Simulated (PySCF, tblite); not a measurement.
# C31H17 radical: spin distribution

Aim: compute the spin distribution of C31H17 radical (`[CH]1C=Cc2c3ccccc3cc3c2c1cc1cc2ccc4cccc5ccc(c13)c2c45`).

Computed with tblite 0.8.0 and PySCF 2.14.0 and routines of our own; the level stands in each step. Atoms count from 0.

## Step 1: The starting structure

48 atoms, charge 0, multiplicity 2; geometry from: force field, distance geometry or constructed start.

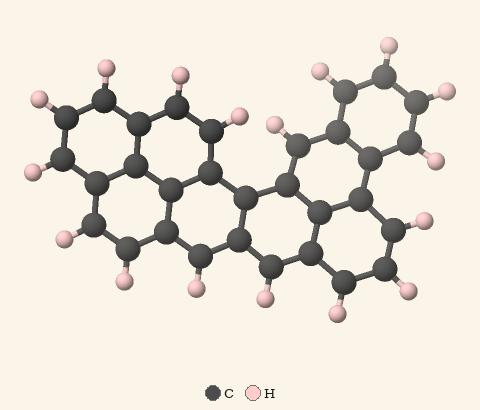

The starting geometry (carbon dark grey, hydrogen pink).

## Step 2: Optimising the geometry with GFN2-xTB

Job settings and geometry (Å):

```
{"job": {"kind": "relax", "xc": "GFN2-xTB", "basis": "xTB"}, "charge": 0, "multiplicity": 2}
C      2.894100    -3.679200     0.181500
C      4.271700    -3.332600     0.329900
C      4.651700    -2.049800     0.336300
C      3.656000    -0.938100     0.166400
C      4.081900     0.414100     0.080200
C      5.425400     0.867900     0.146700
C      5.771800     2.217000    -0.001400
C      4.784700     3.158200    -0.227000
C      3.455800     2.743000    -0.301400
C      3.092300     1.392500    -0.139800
C      1.738600     1.021000    -0.204600
C      1.255400    -0.294900    -0.012700
C      2.259800    -1.287300     0.094800
C      1.866000    -2.637400     0.069600
C      0.530100    -2.988200    -0.101800
C     -0.470300    -2.023200    -0.149000
C     -1.777700    -2.461800    -0.371900
C     -2.855500    -1.584800    -0.393400
C     -4.147100    -2.046200    -0.672300
C     -5.236500    -1.183500    -0.650000
C     -5.070300     0.163900    -0.316000
C     -6.166100     1.034100    -0.262100
C     -5.989500     2.370600     0.107800
C     -4.726700     2.834300     0.418500
C     -3.608900     1.988400     0.365800
C     -2.346700     2.433000     0.719400
C     -1.237200     1.577800     0.639600
C     -1.316600     0.243400     0.168600
C     -0.165500    -0.648900     0.002500
C     -2.635300    -0.225800    -0.084000
C     -3.764800     0.640100    -0.020100
H      2.601800    -4.720800     0.157900
H      4.999400    -4.133300     0.449000
H      5.697700    -1.815200     0.458500
H      6.246700     0.175200     0.314900
H      6.813400     2.523100     0.059200
H      5.036400     4.204400    -0.354000
H      2.689200     3.501600    -0.480900
H      1.039700     1.801800    -0.475500
H      0.269800    -4.044600    -0.179100
H     -1.965900    -3.525800    -0.539200
H     -4.309400    -3.101200    -0.911700
H     -6.222100    -1.576800    -0.885000
H     -7.163500     0.675800    -0.497000
H     -6.853000     3.035100     0.147900
H     -4.608400     3.880400     0.712800
H     -2.188500     3.450000     1.074900
H     -0.304100     1.974800     1.029200
```

On the command line:

```sh
$ OMP_NUM_THREADS=2 python large_run.py task.json out
```

This one command runs all jobs of the session in turn.

What it wrote:

```text
step      E/eV     max force
  0   -2042.42143    3.684
  1   -2042.89609    1.328
  2   -2042.97958    0.585
  3   -2043.00551    0.414
  4   -2043.03107    0.347
  5   -2043.04646    0.231
  6   -2043.06124    0.254
  7   -2043.07502    0.231
  8   -2043.08604    0.201
  9   -2043.09492    0.196
 10   -2043.10270    0.156
 11   -2043.10926    0.132
 12   -2043.11416    0.108
 13   -2043.11779    0.100
 14   -2043.12091    0.107
 15   -2043.12369    0.108
 16   -2043.12589    0.067
 17   -2043.12768    0.086
 18   -2043.12950    0.088
 19   -2043.13168    0.099
 20   -2043.13422    0.099
 21   -2043.13679    0.100
 22   -2043.13910    0.089
 23   -2043.14126    0.099
 24   -2043.14370    0.100
 25   -2043.14669    0.100
 26   -2043.15017    0.108
 27   -2043.15381    0.110
 28   -2043.15747    0.112
 29   -2043.16131    0.136
 30   -2043.16522    0.147
 31   -2043.16887    0.108
 32   -2043.17207    0.104
 33   -2043.17498    0.115
 34   -2043.17770    0.095
 35   -2043.17997    0.078
 36   -2043.18172    0.064
 37   -2043.18329    0.083
 38   -2043.18499    0.089
 39   -2043.18674    0.064
 40   -2043.18827    0.070
 41   -2043.18958    0.057
 42   -2043.19086    0.085
 43   -2043.19209    0.079
 44   -2043.19306    0.047
 45   -2043.19371    0.043
 46   -2043.19424    0.045
 47   -2043.19476    0.049
 48   -2043.19528    0.044
 49   -2043.19578    0.033
 50   -2043.19630    0.033
 51   -2043.19681    0.043
 52   -2043.19723    0.050
 53   -2043.19756    0.046
 54   -2043.19787    0.037
 55   -2043.19823    0.032
 56   -2043.19861    0.035
 57   -2043.19891    0.031
 58   -2043.19912    0.023
 59   -2043.19931    0.021
 60   -2043.19949    0.020
 61   -2043.19966    0.017
```

Relaxation path:

```
step  energy from step 0 (eV)  largest force (eV/Å)
   0                   0.0000                3.6843
   1                  -0.4747                1.3274
   2                  -0.5581                0.5853
   3                  -0.5841                0.4146
   4                  -0.6096                0.3466
   5                  -0.6250                0.2310
   6                  -0.6398                0.2543
   7                  -0.6536                0.2313
   8                  -0.6646                0.2014
  12                  -0.6927                0.1086
  16                  -0.7045                0.0669
  21                  -0.7154                0.0995
  25                  -0.7253                0.1003
  30                  -0.7438                0.1471
  34                  -0.7563                0.0944
  39                  -0.7653                0.0638
  43                  -0.7707                0.0786
  48                  -0.7738                0.0439
  52                  -0.7758                0.0494
  57                  -0.7775                0.0309
  58                  -0.7777                0.0239
  59                  -0.7779                0.0218
  60                  -0.7781                0.0204
  61                  -0.7782                0.0176
```

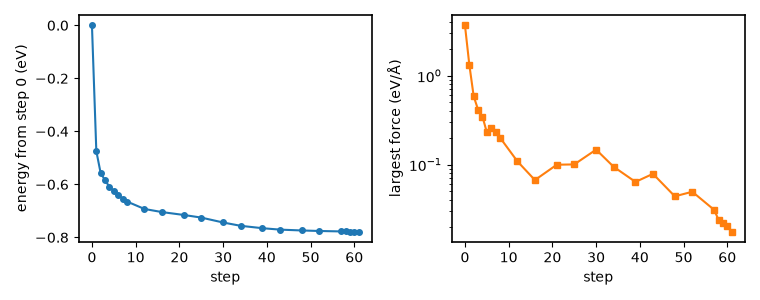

Energy and force, step by step.

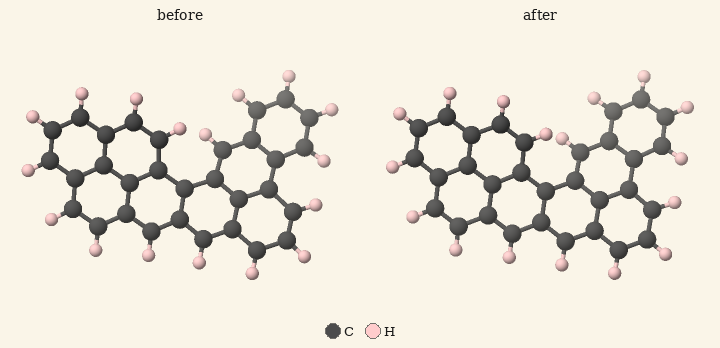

The geometry before (left) and after (right).

Distances of close pairs at the start and the end, largest changes first:

```
   bond  before (Å)  after (Å)  change (Å)
  C2–C3       1.502      1.401      -0.101
 C0–C13       1.468      1.408      -0.060
  C0–C1       1.428      1.375      -0.054
C27–C28       1.466      1.417      -0.049
  C1–C2       1.338      1.386      +0.048
C25–C26       1.403      1.356      -0.048
C18–C19       1.390      1.350      -0.040
C24–C25       1.384      1.421      +0.037
```

The end geometry stands in the next job.

## Step 3: Infrared spectrum with GFN2-xTB

Job settings and geometry (Å):

```
{"job": {"kind": "ir", "xc": "GFN2-xTB", "basis": "xTB"}, "charge": 0, "multiplicity": 2}
C      2.906969    -3.665210     0.274015
C      4.218634    -3.276140     0.406335
C      4.564901    -1.935246     0.345690
C      3.598727    -0.934683     0.177536
C      3.946738     0.461597     0.065702
C      5.248248     0.955127     0.228524
C      5.534493     2.288889     0.057475
C      4.528680     3.190058    -0.301134
C      3.246472     2.742181    -0.465774
C      2.922515     1.384378    -0.268228
C      1.586079     0.956695    -0.358868
C      1.208205    -0.344287    -0.066569
C      2.239125    -1.319318     0.091331
C      1.894508    -2.701881     0.104716
C      0.566107    -3.075766    -0.119651
C     -0.466141    -2.134388    -0.194660
C     -1.794640    -2.541028    -0.420765
C     -2.833839    -1.634450    -0.433920
C     -4.174645    -2.023235    -0.741620
C     -5.190680    -1.135495    -0.695023
C     -4.966942     0.224801    -0.319337
C     -6.002025     1.155075    -0.267686
C     -5.760469     2.466094     0.109661
C     -4.488398     2.869227     0.462679
C     -3.419428     1.969822     0.425337
C     -2.110823     2.320188     0.855322
C     -1.080487     1.444082     0.763218
C     -1.247934     0.143733     0.201832
C     -0.172550    -0.752200    -0.015752
C     -2.572489    -0.279468    -0.073242
C     -3.648892     0.634594     0.010363
H      2.635909    -4.710488     0.292064
H      4.992909    -4.018671     0.538437
H      5.608099    -1.673035     0.418477
H      6.050811     0.286607     0.498555
H      6.544587     2.644536     0.198987
H      4.765791     4.234291    -0.442220
H      2.452106     3.425904    -0.729328
H      0.852156     1.674087    -0.691817
H      0.325563    -4.125106    -0.214015
H     -1.991641    -3.588408    -0.601096
H     -4.348644    -3.054524    -1.016201
H     -6.200900    -1.438215    -0.932509
H     -7.003137     0.841272    -0.526768
H     -6.577402     3.172501     0.136396
H     -4.307032     3.887825     0.773774
H     -1.960296     3.300479     1.285722
H     -0.119056     1.709547     1.175881
```

What it wrote:

```text
mode    cm-1     km/mol
  1      33.9      0.15
  2      35.3      0.07
  3      65.5      0.20
  4      82.5      0.22
  5      91.9      0.26
  6     121.0      0.14
  7     148.1      0.07
  8     176.6      0.08
  9     200.9      0.39
 10     213.5      2.56
 11     222.7      0.27
 12     247.8      0.38
 13     254.6      0.06
 14     278.8      0.29
 15     286.7      0.37
 16     323.1      0.54
 17     339.4      0.35
 18     378.8      0.80
 19     389.4      0.50
 20     404.0      0.61
 21     424.6      0.27
 22     434.9      0.06
 23     456.1      0.78
 24     465.1      0.37
 25     466.8      0.67
 26     470.3      0.25
 27     482.1      0.83
 28     491.6      0.88
 29     499.1      0.46
 30     511.7      0.99
 31     522.1      0.47
 32     526.7      0.95
 33     550.9      0.29
 34     571.8      0.67
 35     576.6      0.87
 36     586.8      0.63
 37     594.5      1.02
 38     633.1      1.51
 39     645.8      0.70
 40     653.7      1.34
 41     660.8      0.91
 42     683.5      0.46
 43     688.2      0.83
 44     710.2      1.31
 45     739.3      0.09
 46     739.9      0.51
 47     753.0      3.63
 48     757.5     19.31
 49     760.1      0.97
 50     772.1      1.70
 51     775.0      0.19
 52     790.5      0.25
 53     797.9      2.05
 54     802.4     12.75
 55     825.0      8.07
 56     830.2     22.42
 57     848.9     36.39
 58     855.3      0.50
 59     859.5      1.28
 60     867.6      0.80
 61     876.7      0.32
 62     886.0      0.80
 63     908.4      1.93
 64     912.9      0.31
 65     918.9      0.09
 66     919.0      0.07
 67     923.1      0.42
 68     924.0      0.21
 69     952.0      0.53
 70     968.7      0.43
 71    1008.5      2.81
 72    1054.5      0.42
 73    1089.2      0.21
 74    1093.2      0.08
 75    1112.8      0.38
 76    1118.3      0.08
 77    1125.7      2.11
 78    1149.2      2.95
 79    1161.1      0.92
 80    1167.7      1.00
 81    1175.0      0.31
 82    1180.8      0.47
 83    1185.8      0.89
 84    1195.6      0.30
 85    1203.1      0.68
 86    1217.8      0.53
 87    1222.3      0.16
 88    1225.3      0.48
 89    1252.1      2.11
 90    1261.1      1.10
 91    1280.2      0.24
 92    1297.3      0.18
 93    1307.5      0.15
 94    1324.0      0.78
 95    1330.3      0.11
 96    1347.0      0.47
 97    1351.5      0.80
 98    1364.8      0.29
 99    1367.9      0.77
100    1381.3      0.21
101    1386.8      1.92
102    1392.9      2.28
103    1398.7      0.14
104    1413.6      1.68
105    1419.2      2.17
106    1426.3      0.06
107    1442.3      0.14
108    1446.5      0.42
109    1470.0      0.61
110    1485.3      0.29
111    1490.1      1.06
112    1511.3      2.15
113    1522.2      0.27
114    1534.8      0.22
115    1544.7      0.89
116    1549.4      0.45
117    1560.0      0.95
118    1579.6      0.23
119    1592.7      0.11
120    1596.2      0.76
121    1607.3      0.01
122    3063.0      2.52
123    3067.4     14.70
124    3069.7     26.93
125    3070.6      3.62
126    3070.7      5.79
127    3071.2      0.75
128    3075.0     17.29
129    3077.0     12.57
130    3077.5     20.90
131    3078.8    190.84
132    3085.1    148.10
133    3087.5     96.58
134    3088.2     64.94
135    3089.0     43.43
136    3093.7     18.61
137    3096.1     36.51
138    3108.1     75.05
```

The strongest bands and the atoms that carry them (share of the mass-weighted mode):

```
cm⁻¹  km/mol                                   atoms
 849    36.4            H40 38 %, C16 14 %, H42 13 %
3079   190.8  H42 31 %, H45 20 %, H41 18 %, H43 18 %
3085   148.1                      H31 68 %, H32 12 %
3088    96.6  H36 24 %, H47 18 %, H38 11 %, H44 11 %
3088    64.9            H36 23 %, H44 19 %, H47 11 %
3089    43.4  H47 31 %, H44 19 %, H38 14 %, H45 11 %
3096    36.5            H34 47 %, H35 18 %, H33 15 %
3108    75.0                      H33 71 %, H34 17 %
```

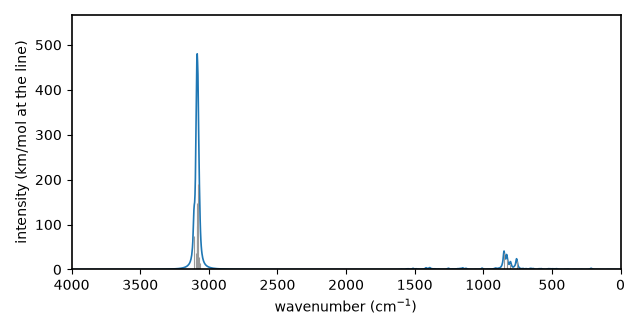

The infrared spectrum from these modes, unscaled. Lines are broadened to a width of 14 cm⁻¹ (Lorentzian).

## Step 4: Spin distribution: UKS PBE0/def2-SVP

Settings changed since step 3:

```diff
@@ -1,2 +1,2 @@
-{"job": {"kind": "ir", "xc": "GFN2-xTB", "basis": "xTB"}, "charge": 0, "multiplicity": 2}
+{"job": {"kind": "spin", "xc": "PBE0", "basis": "def2-SVP", "grid": 1}, "charge": 0, "multiplicity": 2}
 C      2.906969    -3.665210     0.274015
```

With the program's defaults for keys left out, this is: UKS PBE0/def2-SVP single point, non-relativistic, gas phase.

What it wrote:

```text
start: PBE on a coarse grid of 41410 points
cycle   1  E = -1188.8068820532  dE =  5.335e+00  |g| = 5.703e-01  |ddm| = 7.885e+00
cycle   2  E = -1188.7406680886  dE =  6.621e-02  |g| = 6.808e-01  |ddm| = 2.060e+00
cycle   3  E = -1188.9914251630  dE = -2.508e-01  |g| = 1.832e-01  |ddm| = 1.279e+00
cycle   4  E = -1189.0039563104  dE = -1.253e-02  |g| = 1.133e-01  |ddm| = 4.306e-01
cycle   5  E = -1189.0125285029  dE = -8.572e-03  |g| = 2.976e-02  |ddm| = 2.158e-01
cycle   6  E = -1189.0129610181  dE = -4.325e-04  |g| = 1.414e-02  |ddm| = 5.615e-02
cycle   7  E = -1189.0130611901  dE = -1.002e-04  |g| = 7.479e-03  |ddm| = 2.955e-02
final grid: 181993 points
cycle   8  E = -1189.3763560790  dE = -1.431e-02  |g| = 3.996e-02  |ddm| = 1.659e+00
cycle   9  E = -1189.3764571264  dE = -1.010e-04  |g| = 4.508e-02  |ddm| = 1.359e-01
cycle  10  E = -1189.3775918888  dE = -1.135e-03  |g| = 1.714e-02  |ddm| = 9.394e-02
cycle  11  E = -1189.3778122038  dE = -2.203e-04  |g| = 5.950e-03  |ddm| = 3.045e-02
cycle  12  E = -1189.3779117955  dE = -9.959e-05  |g| = 4.494e-03  |ddm| = 2.270e-02
cycle  13  E = -1189.3779788361  dE = -6.704e-05  |g| = 3.242e-03  |ddm| = 2.207e-02
cycle  14  E = -1189.3780121803  dE = -3.334e-05  |g| = 1.699e-03  |ddm| = 1.810e-02
cycle  15  E = -1189.3780202879  dE = -8.108e-06  |g| = 1.023e-03  |ddm| = 7.564e-03
cycle  16  E = -1189.3780238283  dE = -3.540e-06  |g| = 6.131e-04  |ddm| = 5.639e-03
cycle  17  E = -1189.3780266262  dE = -2.798e-06  |g| = 5.761e-04  |ddm| = 3.919e-03
cycle  18  E = -1189.3780261560  dE =  4.702e-07  |g| = 2.476e-04  |ddm| = 3.025e-03
cycle  19  E = -1189.3780292970  dE = -3.141e-06  |g| = 2.087e-04  |ddm| = 1.328e-03
cycle  20  E = -1189.3780278823  dE =  1.415e-06  |g| = 1.121e-04  |ddm| = 8.858e-04
cycle  21  E = -1189.3780284921  dE = -6.099e-07  |g| = 6.673e-05  |ddm| = 4.487e-04
converged SCF energy = -1189.3780284921
<S^2> = 0.8468

atom   charge     spin (Mulliken)
  0 C   -0.0234   0.2816
  1 C    0.0146  -0.1681
  2 C   -0.0652   0.3027
  3 C    0.0597  -0.1578
  4 C    0.0448   0.1412
  5 C   -0.0452  -0.0837
  6 C    0.0004   0.1068
  7 C    0.0031  -0.0752
  8 C   -0.0249   0.0971
  9 C    0.0243  -0.1169
 10 C   -0.1302   0.3182
 11 C    0.0578  -0.1766
 12 C    0.0183   0.1530
 13 C    0.0428  -0.2007
 14 C   -0.0671   0.5029
 15 C    0.0535  -0.1847
 16 C   -0.0754   0.1971
 17 C    0.0359  -0.1149
 18 C    0.0012   0.0715
 19 C   -0.0022  -0.0741
 20 C    0.0100   0.0677
 21 C   -0.0399  -0.0677
 22 C    0.0117   0.0633
 23 C   -0.0327  -0.0671
 24 C    0.0180   0.0654
 25 C   -0.0164  -0.0714
 26 C   -0.0564   0.0693
 27 C    0.0042  -0.1185
 28 C    0.0407   0.2314
 29 C    0.0369   0.1321
 30 C    0.0391  -0.0575
 31 H   -0.0010  -0.0130
 32 H    0.0101   0.0064
 33 H   -0.0012  -0.0141
 34 H   -0.0028   0.0035
 35 H    0.0115  -0.0051
 36 H    0.0131   0.0032
 37 H    0.0005  -0.0044
 38 H    0.0184  -0.0139
 39 H   -0.0105  -0.0231
 40 H   -0.0120  -0.0088
 41 H   -0.0011  -0.0030
 42 H   -0.0007   0.0033
 43 H   -0.0017   0.0030
 44 H    0.0123  -0.0028
 45 H   -0.0019   0.0029
 46 H   -0.0016   0.0034
 47 H    0.0304  -0.0036

charge  mult   E - E0 / eV    <S^2>
   0     4       2.0522     3.856
   1     1       5.8596     0.000
  -1     1      -1.7204     0.000
```

Wall time 6.8 min (2 threads of Arm Neoverse N1, shared host); peak memory 1.5 GiB.

From this job:

```
quantity  value
    ⟨S²⟩  0.847
```

Mulliken spin populations:

C0 0.28; C1 -0.17; C2 0.30; C3 -0.16; C4 0.14; C5 -0.08; C6 0.11; C7 -0.08; C8 0.10; C9 -0.12; C10 0.32; C11 -0.18; C12 0.15; C13 -0.20; C14 0.50; C15 -0.18; C16 0.20; C17 -0.11; C18 0.07; C19 -0.07; C20 0.07; C21 -0.07; C22 0.06; C23 -0.07; C24 0.07; C25 -0.07; C26 0.07; C27 -0.12; C28 0.23; C29 0.13; C30 -0.06; H31 -0.01; H32 0.01; H33 -0.01; H34 0.00; H35 -0.01; H36 0.00; H37 0.00; H38 -0.01; H39 -0.02; H40 -0.01; H41 0.00; H42 0.00; H43 0.00; H44 0.00; H45 0.00; H46 0.00; H47 0.00

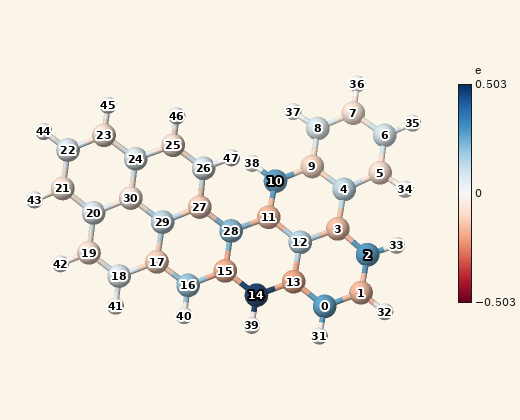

Mulliken spin populations, as colours on the atoms.

## Step 5: Summary of results

| quantity | value |
| --- | --- |
| strongest single infrared mode (GFN2-xTB) | 3079 cm⁻¹, 191 km/mol |
| zero-point energy (GFN2-xTB) | 228.5 kcal/mol |
| ⟨S²⟩ (step 4, UKS PBE0/def2-SVP) | 0.847 |
| largest Mulliken spins | C14 +0.50, C10 +0.32, C2 +0.30, C0 +0.28 |
| charge 0, multiplicity 4 | +2.05 eV from this state |
| charge 1, multiplicity 1 | +5.86 eV from this state |
| charge -1, multiplicity 1 | -1.72 eV from this state |

**Reading.** No mode is imaginary among the 138: a minimum at this level. Unscaled tight-binding wavenumbers are off by several per cent, some by more. Its intensities can rank the bands wrongly. The largest spin population, +0.50, lies on C14.
